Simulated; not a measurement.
For Sg⁺ in [Rn] 5f14 6d3 7s2, the spin moment of the 6d shell is fixed at a series of values. Method: scalar-relativistic Kohn-Sham, BLYP, spin-polarised, spherical densities, finite nucleus; computed with the in-house radial solver. Wanted, and plotted below: the energy and the exchange splitting.

The energy falls with the moment, to −1.13 eV at M = 3 μB, the largest moment run, in line with Hund's first rule (at fractional spins the functional's fractional-spin error adds to the fall). A fit E = −I M²/4 gives an exchange integral I of about 0.50 eV, and the exchange splitting grows nearly in proportion to M, to 1.48 eV (0.49 eV per μB).

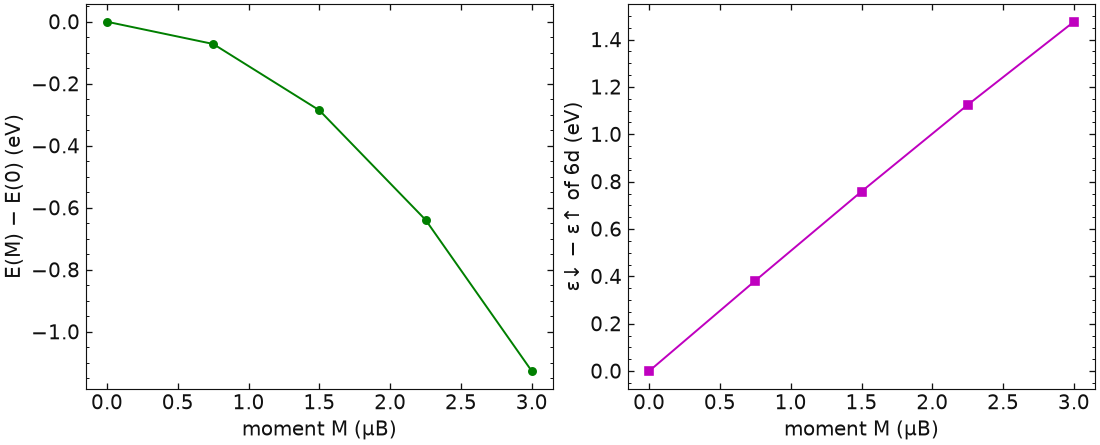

Run times: 5 timed runs behind this took 0.33 to 0.43 s of wall time each (median 0.35 s), on one thread (processor not recorded).
